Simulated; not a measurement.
# W(100) with 4 layers of random W-V, 2x2: scattering by chemical disorder, part 2 of 2

How strongly does chemical disorder scatter in W(100) with 4 layers of random W-V, 2x2?

unnamed code; plane-wave DFT, PBE, PAW files; ballistic transport by layer matching (Landauer), zero bias; PAW set soft_1.

So far. Step 2 (With 4 alloy layers): Over the solved energies the transmission per spin lies between 4.40 and 4.48, out of 5.53 channels of the lead on average (up to 5.78).

**3. With 8 alloy layers**

System of this step: W(100) with 8 layers of random W-V, 2x2. The cell holds 72 atoms: 68 W and 4 V. Its edges and angles: a = 6.330 Å, b = 6.330 Å, c = 28.483 Å, α = 90.0°, β = 90.0°, γ = 90.0°. It derives from W. Regions: lead, 40 atoms (40 W); scattering region, 32 atoms (28 W and 4 V). The structure is stacked along c, and the current runs across the ab planes.

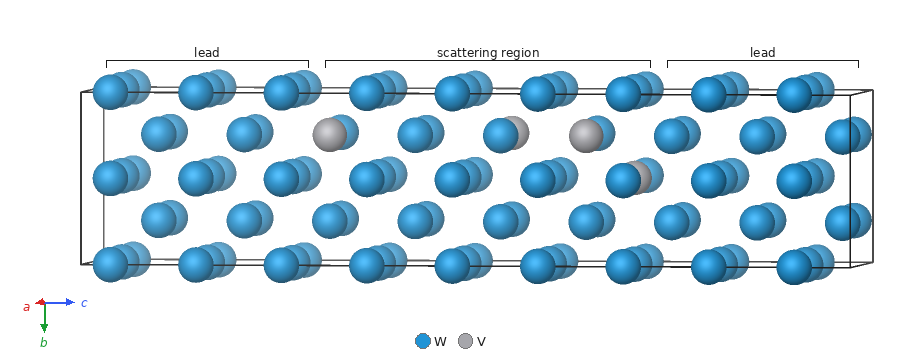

The cell of this step (tungsten blue, vanadium grey). Some periodic images of atoms are drawn too.

Input file input.yaml:

```yaml
crystal:
  lattice:
    - [6.3296, 0.0, 0.0]
    - [0.0, 6.3296, 0.0]
    - [0.0, 0.0, 28.4832]
  atoms:
    - { symbol: W, position: [0.0, 0.0, 0.0277777778] }
    - { symbol: W, position: [0.0, 0.5, 0.0277777778] }
    - { symbol: W, position: [0.5, 0.0, 0.0277777778] }
    - { symbol: W, position: [0.5, 0.5, 0.0277777778] }
    - { symbol: W, position: [0.25, 0.25, 0.0833333333] }
    - { symbol: W, position: [0.25, 0.75, 0.0833333333] }
    - { symbol: W, position: [0.75, 0.25, 0.0833333333] }
    - { symbol: W, position: [0.75, 0.75, 0.0833333333] }
    - { symbol: W, position: [0.0, 0.0, 0.1388888889] }
    - { symbol: W, position: [0.0, 0.5, 0.1388888889] }
    - { symbol: W, position: [0.5, 0.0, 0.1388888889] }
    - { symbol: W, position: [0.5, 0.5, 0.1388888889] }
    - { symbol: W, position: [0.25, 0.25, 0.1944444444] }
    - { symbol: W, position: [0.25, 0.75, 0.1944444444] }
    - { symbol: W, position: [0.75, 0.25, 0.1944444444] }
    - { symbol: W, position: [0.75, 0.75, 0.1944444444] }
    - { symbol: W, position: [0.0, 0.0, 0.25] }
    - { symbol: W, position: [0.0, 0.5, 0.25] }
    - { symbol: W, position: [0.5, 0.0, 0.25] }
    - { symbol: W, position: [0.5, 0.5, 0.25] }
    - { symbol: W, position: [0.25, 0.25, 0.3055555556] }
    - { symbol: W, position: [0.25, 0.75, 0.3055555556] }
    - { symbol: V, position: [0.75, 0.25, 0.3055555556] }
    - { symbol: W, position: [0.75, 0.75, 0.3055555556] }
    - { symbol: W, position: [0.0, 0.0, 0.3611111111] }
    - { symbol: W, position: [0.0, 0.5, 0.3611111111] }
    - { symbol: W, position: [0.5, 0.0, 0.3611111111] }
    - { symbol: W, position: [0.5, 0.5, 0.3611111111] }
    - { symbol: W, position: [0.25, 0.25, 0.4166666667] }
    - { symbol: W, position: [0.25, 0.75, 0.4166666667] }
    - { symbol: W, position: [0.75, 0.25, 0.4166666667] }
    - { symbol: W, position: [0.75, 0.75, 0.4166666667] }
    - { symbol: W, position: [0.0, 0.0, 0.4722222222] }
    - { symbol: W, position: [0.0, 0.5, 0.4722222222] }
    - { symbol: W, position: [0.5, 0.0, 0.4722222222] }
    - { symbol: W, position: [0.5, 0.5, 0.4722222222] }
    - { symbol: V, position: [0.25, 0.25, 0.5277777778] }
    - { symbol: W, position: [0.25, 0.75, 0.5277777778] }
    - { symbol: W, position: [0.75, 0.25, 0.5277777778] }
    - { symbol: W, position: [0.75, 0.75, 0.5277777778] }
    - { symbol: W, position: [0.0, 0.0, 0.5833333333] }
    - { symbol: W, position: [0.0, 0.5, 0.5833333333] }
    - { symbol: W, position: [0.5, 0.0, 0.5833333333] }
    - { symbol: W, position: [0.5, 0.5, 0.5833333333] }
    - { symbol: W, position: [0.25, 0.25, 0.6388888889] }
    - { symbol: W, position: [0.25, 0.75, 0.6388888889] }
    - { symbol: V, position: [0.75, 0.25, 0.6388888889] }
    - { symbol: W, position: [0.75, 0.75, 0.6388888889] }
    - { symbol: W, position: [0.0, 0.0, 0.6944444444] }
    - { symbol: W, position: [0.0, 0.5, 0.6944444444] }
    - { symbol: W, position: [0.5, 0.0, 0.6944444444] }
    - { symbol: V, position: [0.5, 0.5, 0.6944444444] }
    - { symbol: W, position: [0.25, 0.25, 0.75] }
    - { symbol: W, position: [0.25, 0.75, 0.75] }
    - { symbol: W, position: [0.75, 0.25, 0.75] }
    - { symbol: W, position: [0.75, 0.75, 0.75] }
    - { symbol: W, position: [0.0, 0.0, 0.8055555556] }
    - { symbol: W, position: [0.0, 0.5, 0.8055555556] }
    - { symbol: W, position: [0.5, 0.0, 0.8055555556] }
    - { symbol: W, position: [0.5, 0.5, 0.8055555556] }
    - { symbol: W, position: [0.25, 0.25, 0.8611111111] }
    - { symbol: W, position: [0.25, 0.75, 0.8611111111] }
    - { symbol: W, position: [0.75, 0.25, 0.8611111111] }
    - { symbol: W, position: [0.75, 0.75, 0.8611111111] }
    - { symbol: W, position: [0.0, 0.0, 0.9166666667] }
    - { symbol: W, position: [0.0, 0.5, 0.9166666667] }
    - { symbol: W, position: [0.5, 0.0, 0.9166666667] }
    - { symbol: W, position: [0.5, 0.5, 0.9166666667] }
    - { symbol: W, position: [0.25, 0.25, 0.9722222222] }
    - { symbol: W, position: [0.25, 0.75, 0.9722222222] }
    - { symbol: W, position: [0.75, 0.25, 0.9722222222] }
    - { symbol: W, position: [0.75, 0.75, 0.9722222222] }
kpoints:
  mp_grid: { grid: [4, 4, 1] }
hamiltonian:
  xc: pbe
  pseudopotentials: { kind: paw, paw: { folder: soft_1 } }
scf:
  occupations: { method: fermi_dirac, width: 0.1 }
output:
  transmission: { leads: [[0, 4]], kmesh: [8, 8], e_range: [-0.05, 0.05], de: 0.05 }
  write_potential: true
  write_density: true
  volumetric_format: npy
```

Launch:

```bash
dft run input.yaml --threads 4 --pin off --max-ram 15360MiB --backend cpu --events-out ev --progress --plain --runs-dir out
```

Numbers of over 12 decimals in the logs are rounded to 6 here.

Log:

```text
[...]
Crystal: 72 atoms, lattice volume = 1141.146 Å³
Basis set: ecut = 420 eV, 22299 PW (Γ)
Bands: 603, of which v1, the nominal top of the filled ones, is band 502 counted from 1 (501 counted from 0)
Symmetry: 1 space group operations
[...]
k-points: 10 of 16 (time reversal used)
[...]
SCF iter   1: F=—  HF=-717957.794233 eV  |F-HF|=—  |Δ(HF+E_count)|=         —  Δρ=2.00e-1  dr2=1.53e3  ethr=3.10e-3  ⟨swp⟩=4.2  Hψ=21947  notcnv=0  defer=29
[...]
SCF iter  12: F=-717894.178552 eV  HF=-717894.178552 eV  |F-HF|=2.79e-8  |Δ(HF+E_count)|=   1.00e-8  Δρ=4.13e-7  dr2=2.84e-8  ethr=9.96e-12  ⟨swp⟩=8.4  Hψ=12770  notcnv=0
SCF 1 converged in 12 iterations: F = -717894.178552 eV  dr2 = 2.84e-8
[...]
transmission: 123 of 1224 steps passed
transmission: 249 of 1224 steps passed
[...]
transmission: 1224 of 1224 steps passed
SCF converged after 12 iterations
Free energy (F): -717894.178552 eV
[...]
Internal energy: -717893.106896 eV  (E = F + TS)
E sigma→0 (E₀):  -717893.642724 eV
Entropy (-TS):   -1.071656 eV (-14.884 meV/atom)
Fermi energy:    21.893676 eV
[...]
--- Band table (eV; the first three rows and the last of 10) ---
  k-point 0: bands = [... 498 lower, 21.9236, 21.9241, 21.9413, 21.9459, 21.9773, 21.9780, 21.9827, 21.9887, ... 97 higher]
  k-point 1: bands = [... 498 lower, 21.8881, 21.8940, 21.8971, 21.9017, 21.9254, 21.9330, 21.9422, 21.9534, ... 97 higher]
  k-point 2: bands = [... 498 lower, 21.6674, 21.6734, 22.0616, 22.0628, 22.0723, 22.0791, 22.1571, 22.1641, ... 97 higher]
  k-point 9: bands = [... 498 lower, 20.5202, 20.6377, 21.3400, 21.3648, 21.3777, 21.3993, 22.1355, 22.1424, ... 97 higher]
--- Transmission ---
  basis      : 349 plane waves across, 36 finite elements along
  points     : 34, standing for a mesh of 8 x 8
[...]
channels       : 5.281250e0 a spin
[...]
slowest decay  : 0.0364 /Å at (0.5000, 0.5000)
  junction   : crystal 0 to crystal 0, 0.70 to 27.60 Å
    transmission   : 4.046100e0 a spin
[...]
```

Wall time 26 min (4 threads of Arm Neoverse V1, shared host); peak memory 7.9 GiB.

This step gave:

| Property | Result |
| --- | --- |
| free energy | -717894.1786 eV |
| energy at zero smearing | -717893.6427 eV |
| Fermi energy | 21.89 eV |
| transmission per spin nearest the Fermi level | 4.046 |
| open channels per spin nearest the Fermi level | 5.281 |
| step of the lead's potential | 5.5 meV |

Per spin. Table of transmission, zone mean by energy, zero at the Fermi level:

```csv
energy (eV),"transmission, zone mean"
-0.0500,4.07
0.0000,4.05
0.0500,4.00
```

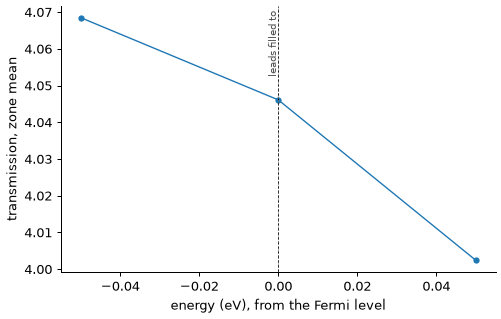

Transmission, zone mean, plotted against energy.

Over the solved energies the transmission per spin lies between 4.00 and 4.07, out of 5.32 channels of the lead on average (up to 5.78).

**4. With 12 alloy layers**

System of this step: W(100) with 12 layers of random W-V, 2x2. The cell holds 88 atoms: 82 W and 6 V. Cell: a = 6.330 Å, b = 6.330 Å, c = 34.813 Å, α = 90.0°, β = 90.0°, γ = 90.0°. It derives from W. Regions: lead, 40 atoms (40 W); scattering region, 48 atoms (42 W and 6 V). The structure is stacked along c, and the current runs across the ab planes.

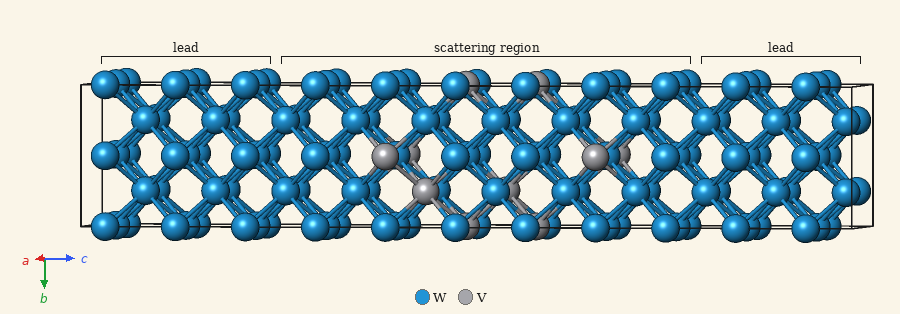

The cell of this step (tungsten blue, vanadium grey). Some periodic images of atoms are drawn too.

Input file input.yaml:

```yaml
crystal:
  lattice:
    - [6.3296, 0.0, 0.0]
    - [0.0, 6.3296, 0.0]
    - [0.0, 0.0, 34.8128]
  atoms:
    - { symbol: W, position: [0.0, 0.0, 0.0227272727] }
    - { symbol: W, position: [0.0, 0.5, 0.0227272727] }
    - { symbol: W, position: [0.5, 0.0, 0.0227272727] }
    - { symbol: W, position: [0.5, 0.5, 0.0227272727] }
    - { symbol: W, position: [0.25, 0.25, 0.0681818182] }
    - { symbol: W, position: [0.25, 0.75, 0.0681818182] }
    - { symbol: W, position: [0.75, 0.25, 0.0681818182] }
    - { symbol: W, position: [0.75, 0.75, 0.0681818182] }
    - { symbol: W, position: [0.0, 0.0, 0.1136363636] }
    - { symbol: W, position: [0.0, 0.5, 0.1136363636] }
    - { symbol: W, position: [0.5, 0.0, 0.1136363636] }
    - { symbol: W, position: [0.5, 0.5, 0.1136363636] }
    - { symbol: W, position: [0.25, 0.25, 0.1590909091] }
    - { symbol: W, position: [0.25, 0.75, 0.1590909091] }
    - { symbol: W, position: [0.75, 0.25, 0.1590909091] }
    - { symbol: W, position: [0.75, 0.75, 0.1590909091] }
    - { symbol: W, position: [0.0, 0.0, 0.2045454545] }
    - { symbol: W, position: [0.0, 0.5, 0.2045454545] }
    - { symbol: W, position: [0.5, 0.0, 0.2045454545] }
    - { symbol: W, position: [0.5, 0.5, 0.2045454545] }
    - { symbol: W, position: [0.25, 0.25, 0.25] }
    - { symbol: W, position: [0.25, 0.75, 0.25] }
    - { symbol: W, position: [0.75, 0.25, 0.25] }
    - { symbol: W, position: [0.75, 0.75, 0.25] }
    - { symbol: W, position: [0.0, 0.0, 0.2954545455] }
    - { symbol: W, position: [0.0, 0.5, 0.2954545455] }
    - { symbol: W, position: [0.5, 0.0, 0.2954545455] }
    - { symbol: W, position: [0.5, 0.5, 0.2954545455] }
    - { symbol: W, position: [0.25, 0.25, 0.3409090909] }
    - { symbol: W, position: [0.25, 0.75, 0.3409090909] }
    - { symbol: W, position: [0.75, 0.25, 0.3409090909] }
    - { symbol: W, position: [0.75, 0.75, 0.3409090909] }
    - { symbol: W, position: [0.0, 0.0, 0.3863636364] }
    - { symbol: V, position: [0.0, 0.5, 0.3863636364] }
    - { symbol: W, position: [0.5, 0.0, 0.3863636364] }
    - { symbol: W, position: [0.5, 0.5, 0.3863636364] }
    - { symbol: W, position: [0.25, 0.25, 0.4318181818] }
    - { symbol: W, position: [0.25, 0.75, 0.4318181818] }
    - { symbol: W, position: [0.75, 0.25, 0.4318181818] }
    - { symbol: V, position: [0.75, 0.75, 0.4318181818] }
    - { symbol: W, position: [0.0, 0.0, 0.4772727273] }
    - { symbol: W, position: [0.0, 0.5, 0.4772727273] }
    - { symbol: V, position: [0.5, 0.0, 0.4772727273] }
    - { symbol: W, position: [0.5, 0.5, 0.4772727273] }
    - { symbol: W, position: [0.25, 0.25, 0.5227272727] }
    - { symbol: V, position: [0.25, 0.75, 0.5227272727] }
    - { symbol: W, position: [0.75, 0.25, 0.5227272727] }
    - { symbol: W, position: [0.75, 0.75, 0.5227272727] }
    - { symbol: W, position: [0.0, 0.0, 0.5681818182] }
    - { symbol: W, position: [0.0, 0.5, 0.5681818182] }
    - { symbol: V, position: [0.5, 0.0, 0.5681818182] }
    - { symbol: W, position: [0.5, 0.5, 0.5681818182] }
    - { symbol: W, position: [0.25, 0.25, 0.6136363636] }
    - { symbol: W, position: [0.25, 0.75, 0.6136363636] }
    - { symbol: W, position: [0.75, 0.25, 0.6136363636] }
    - { symbol: W, position: [0.75, 0.75, 0.6136363636] }
    - { symbol: W, position: [0.0, 0.0, 0.6590909091] }
    - { symbol: V, position: [0.0, 0.5, 0.6590909091] }
    - { symbol: W, position: [0.5, 0.0, 0.6590909091] }
    - { symbol: W, position: [0.5, 0.5, 0.6590909091] }
    - { symbol: W, position: [0.25, 0.25, 0.7045454545] }
    - { symbol: W, position: [0.25, 0.75, 0.7045454545] }
    - { symbol: W, position: [0.75, 0.25, 0.7045454545] }
    - { symbol: W, position: [0.75, 0.75, 0.7045454545] }
    - { symbol: W, position: [0.0, 0.0, 0.75] }
    - { symbol: W, position: [0.0, 0.5, 0.75] }
    - { symbol: W, position: [0.5, 0.0, 0.75] }
    - { symbol: W, position: [0.5, 0.5, 0.75] }
    - { symbol: W, position: [0.25, 0.25, 0.7954545455] }
    - { symbol: W, position: [0.25, 0.75, 0.7954545455] }
    - { symbol: W, position: [0.75, 0.25, 0.7954545455] }
    - { symbol: W, position: [0.75, 0.75, 0.7954545455] }
    - { symbol: W, position: [0.0, 0.0, 0.8409090909] }
    - { symbol: W, position: [0.0, 0.5, 0.8409090909] }
    - { symbol: W, position: [0.5, 0.0, 0.8409090909] }
    - { symbol: W, position: [0.5, 0.5, 0.8409090909] }
    - { symbol: W, position: [0.25, 0.25, 0.8863636364] }
    - { symbol: W, position: [0.25, 0.75, 0.8863636364] }
    - { symbol: W, position: [0.75, 0.25, 0.8863636364] }
    - { symbol: W, position: [0.75, 0.75, 0.8863636364] }
    - { symbol: W, position: [0.0, 0.0, 0.9318181818] }
    - { symbol: W, position: [0.0, 0.5, 0.9318181818] }
    - { symbol: W, position: [0.5, 0.0, 0.9318181818] }
    - { symbol: W, position: [0.5, 0.5, 0.9318181818] }
    - { symbol: W, position: [0.25, 0.25, 0.9772727273] }
    - { symbol: W, position: [0.25, 0.75, 0.9772727273] }
    - { symbol: W, position: [0.75, 0.25, 0.9772727273] }
    - { symbol: W, position: [0.75, 0.75, 0.9772727273] }
kpoints:
  mp_grid: { grid: [4, 4, 1] }
hamiltonian:
  xc: pbe
  pseudopotentials: { kind: paw, paw: { folder: soft_1 } }
scf:
  occupations: { method: fermi_dirac, width: 0.1 }
output:
  transmission: { leads: [[0, 4]], kmesh: [8, 8], e_range: [-0.05, 0.05], de: 0.05 }
  write_potential: true
  write_density: true
  volumetric_format: npy
```

Log:

```text
[...]
Crystal: 88 atoms, lattice volume = 1394.734 Å³
Basis set: ecut = 420 eV, 27305 PW (Γ)
Bands: 736, of which v1, the nominal top of the filled ones, is band 613 counted from 1 (612 counted from 0)
Symmetry: 1 space group operations
[...]
k-points: 10 of 16 (time reversal used)
[...]
SCF iter   1: F=—  HF=-869209.827075 eV  |F-HF|=—  |Δ(HF+E_count)|=         —  Δρ=2.14e-1  dr2=3.69e3  ethr=3.10e-3  ⟨swp⟩=4.2  Hψ=26897  notcnv=0  defer=43
[...]
SCF iter  12: F=-869122.269219 eV  HF=-869122.269219 eV  |F-HF|=4.53e-8  |Δ(HF+E_count)|=   1.28e-8  Δρ=4.76e-7  dr2=4.59e-8  ethr=8.16e-12  ⟨swp⟩=7.3  Hψ=16239  notcnv=0
SCF 1 converged in 12 iterations: F = -869122.269219 eV  dr2 = 4.59e-8
[...]
transmission: 182 of 1802 steps passed
transmission: 362 of 1802 steps passed
[...]
transmission: 1802 of 1802 steps passed
SCF converged after 12 iterations
Free energy (F): -869122.269219 eV
[...]
Internal energy: -869120.863424 eV  (E = F + TS)
E sigma→0 (E₀):  -869121.566321 eV
Entropy (-TS):   -1.405795 eV (-15.975 meV/atom)
Fermi energy:    21.768237 eV
[...]
--- Band table (eV; the first three rows and the last of 10) ---
  k-point 0: bands = [... 609 lower, 21.6818, 21.7031, 21.7249, 21.7514, 21.7536, 21.8053, 21.8208, 21.8323, ... 119 higher]
  k-point 1: bands = [... 609 lower, 21.7382, 21.7391, 21.7561, 21.7797, 21.7803, 21.7875, 21.8081, 21.8466, ... 119 higher]
  k-point 2: bands = [... 609 lower, 21.8807, 21.8838, 21.8844, 21.8853, 21.8877, 21.9304, 21.9663, 22.0191, ... 119 higher]
  k-point 9: bands = [... 609 lower, 20.6826, 20.7170, 20.7796, 21.2655, 21.2693, 21.3689, 21.3693, 22.0398, ... 119 higher]
--- Transmission ---
  basis      : 349 plane waves across, 53 finite elements along
  points     : 34, standing for a mesh of 8 x 8
[...]
channels       : 5.281250e0 a spin
[...]
slowest decay  : 0.0356 /Å at (0.5000, 0.5000)
  junction   : crystal 0 to crystal 0, 0.88 to 34.11 Å
    transmission   : 3.588179e0 a spin
[...]
```

Wall time 33 min (4 threads); peak memory 8.4 GiB; 2.1 h of CPU time.

Numbers from this step:

| Item | Value |
| --- | --- |
| free energy | -869122.2692 eV |
| energy at zero smearing | -869121.5663 eV |
| Fermi energy | 21.77 eV |
| transmission per spin nearest the Fermi level | 3.588 |
| step of the lead's potential | 1.2 meV |

Per spin. The transmission, zone mean by energy, zero at the Fermi level:

```csv
energy (eV),"transmission, zone mean"
-0.0500,3.46
0.0000,3.59
0.0500,3.55
```

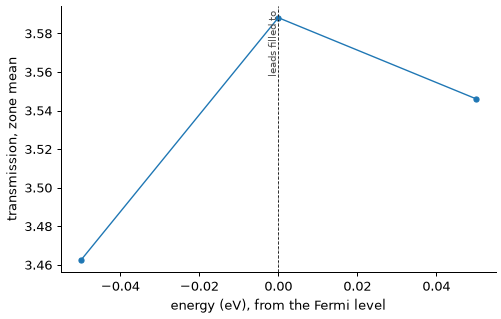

Transmission, zone mean against energy.

Over the solved energies the transmission per spin lies between 3.46 and 3.59, out of 5.36 channels of the lead on average (up to 5.78).

**5. Resistance against length**

This step: plane-wave DFT, PBE, PAW files; ballistic transport by layer matching (Landauer), zero bias; residual resistivity from the slope of the area resistance, atoms on the host's lattice; PAW set soft_1.

This step gave:

```
resistivity           : 21.46 µΩ cm
intercept             : 0.07400 fΩ m²
scatter about the fit : 0.02610 fΩ m²
```

Resistance, by row:

```csv
run,length (Å),T,channels N,RA (fΩ m²)
n4,6.33,4.446,5.531,0.2283
n8,12.66,4.039,5.323,0.3088
n12,18.99,3.532,5.365,0.5
```

Table of area resistance by length of the alloy:

```csv
length of the alloy (Å),area resistance (fΩ m²)
6.33,0.228
12.66,0.309
18.99,0.500
```

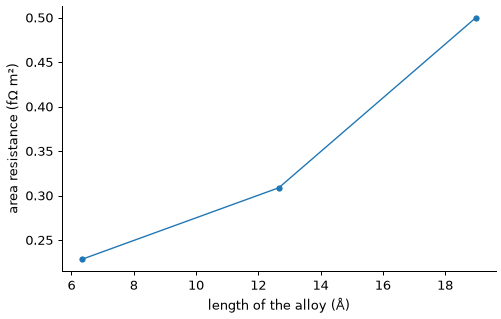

Area resistance, plotted against length of the alloy.

The area resistance goes from 0.23 to 0.50 fΩ m² between 6.3 and 19.0 Å, a slope of 21 µΩ cm.

By hand from the end points: (0.5000 − 0.2283) fΩ m² / (18.99 − 6.33) Å = 21 µΩ cm, since 1 fΩ m² per Å is 1000 µΩ cm.

**6. Results**

```yaml
resistivity_from_the_slope: 21.5 µΩ cm
area_resistance_over_6p33_a: 0.228 fΩ m²
area_resistance_over_12p7_a: 0.309 fΩ m²
area_resistance_over_19p0_a: 0.500 fΩ m²
```

The slope gives 21 µΩ cm. The points scatter by 0.026 fΩ m² about the line, with one random draw a length in a 2x2 cell, so the slope is a rough value. The lead's own channel count moves between the runs (5.53, 5.32 and 5.36), which shifts RA and the slope too. Read with a model of isotropic scattering on a spherical Fermi surface and the lead's 1.1×10¹⁵ S/m², this slope means a mean free path near 35 Å; over these lengths the model's slope is 1.08 times its bulk resistivity, which would be 20 µΩ cm. The draw over the shortest length came out nearly ordered, with 32 symmetry operations, so that point is a poor sample of a random alloy. The atoms sit on the host's lattice, so scattering by size misfit is left out. Spin-orbit coupling is left out, which matters for W.

[Logs are printed without paths, hosts, clocks, repeated set-up lines and the standing remarks that a program may print on its own settings, such as how far it seeks lower states.]

[Hosts, paths, dates, database ids (printed as entryN), source tags and the programs' standing remarks are cut or masked in the printed files.]
